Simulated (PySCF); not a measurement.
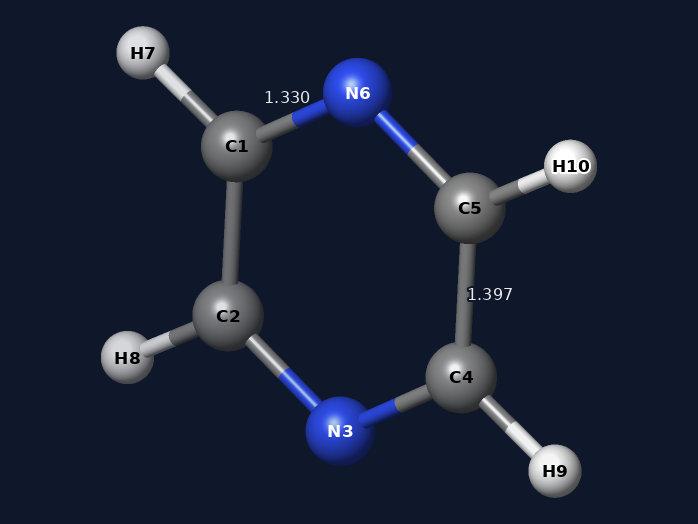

Bond lengths are marked in Å; every bond is drawn as one stick. The geometry was computed by an optimisation with PBE0-D3(BJ)/def2-SVP. No frequency run is at hand to confirm it as a minimum.

Assign a bond order to each marked bond.

Answer. C1–N6 aromatic; C4–C5 aromatic.

Write the SMILES.

Answer. c1cnccn1

Time and hardware: the PBE0-D3(BJ)/def2-SVP geometry optimisation behind this (10 atoms in its input) took 30 s on one thread of Arm Neoverse V1, with a peak memory of 0.42 GiB. The host was shared with other jobs.
